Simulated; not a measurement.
System: C2H6Si···HF.

Input

```
crystal:
  periodic: [false, false, false]
  atoms:
    - {symbol: Si, position_ang: [0.231306, 0.046722, -0.451178]}
    - {symbol: F, position_ang: [1.688513, 0.339367, -3.329556]}
    - {symbol: H, position_ang: [1.263393, 0.254350, -2.488658]}
    - {symbol: C, position_ang: [0.122080, 1.274037, 0.970542]}
    - {symbol: C, position_ang: [-0.742789, -1.398970, 0.255864]}
    - {symbol: H, position_ang: [0.886004, 0.954055, 1.696418]}
    - {symbol: H, position_ang: [0.363994, 2.297268, 0.680461]}
    - {symbol: H, position_ang: [-0.835915, 1.251832, 1.498582]}
    - {symbol: H, position_ang: [-0.611386, -1.537074, 1.333119]}
    - {symbol: H, position_ang: [-0.562697, -2.339891, -0.265895]}
    - {symbol: H, position_ang: [-1.802503, -1.141595, 0.100300]}
basis:
  gaussian: {orbitals: def2-TZVPP}
hamiltonian: {xc: pbe0, dispersion: d4}
output: {orbitals: {seedname: orbitals}}
```

Run with:

```sh
dft run in.yaml --threads 4 --pin off --events-out ev --progress --plain --max-ram 9574MiB
```

The product side of a reaction path; geometry: PBE0-D4/def2-TZVP.

Method: RKS PBE0-D4/def2-TZVPP.

### What will maps of the electron density and electron localisation function show?

Si1···H3 (2.29 Å): the density falls to about 0.2 e/Å³ on the way; the ELF dips to about 0.35 between them.
C–Si (1.88 Å): ρ is about 0.95 e/Å³ halfway; the ELF peaks at about 0.95 between the atoms; a covalent bond.
F–H (0.95 Å): ρ at the midpoint is about 4.5 e/Å³; the ELF climbs to about 1 towards the hydrogen, as it does in any bond to H (a covalent bond by its length).

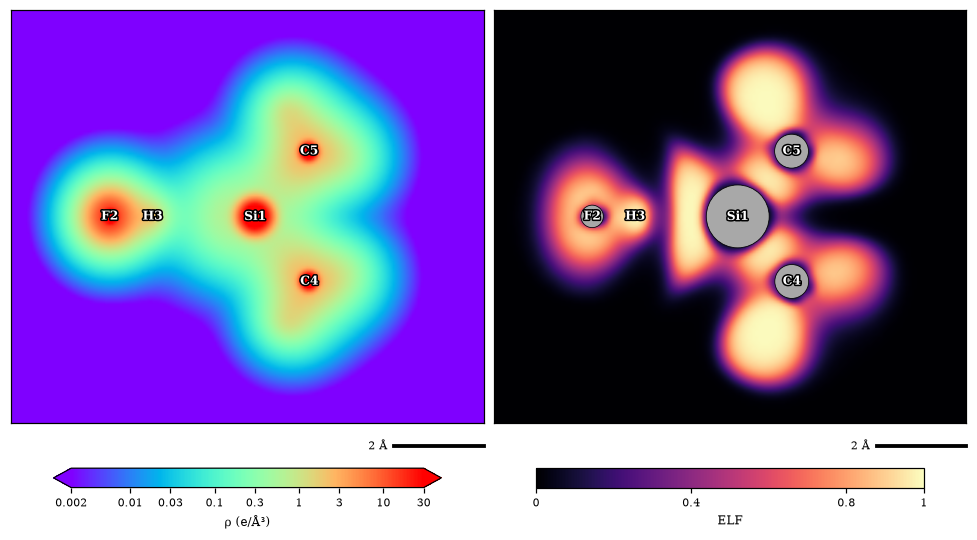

Computed electron density and electron localisation function on the plane of atoms C4, Si1 and C5, in this order. Grey discs cover the atomic cores in the ELF map. 

Time and hardware: a run of the PBE0-D4/def2-TZVPP calculation behind this (11 atoms in its input) took 2.2 s (wall time) on 4 threads of Arm Neoverse V1. The host was shared, and the program was a development build.
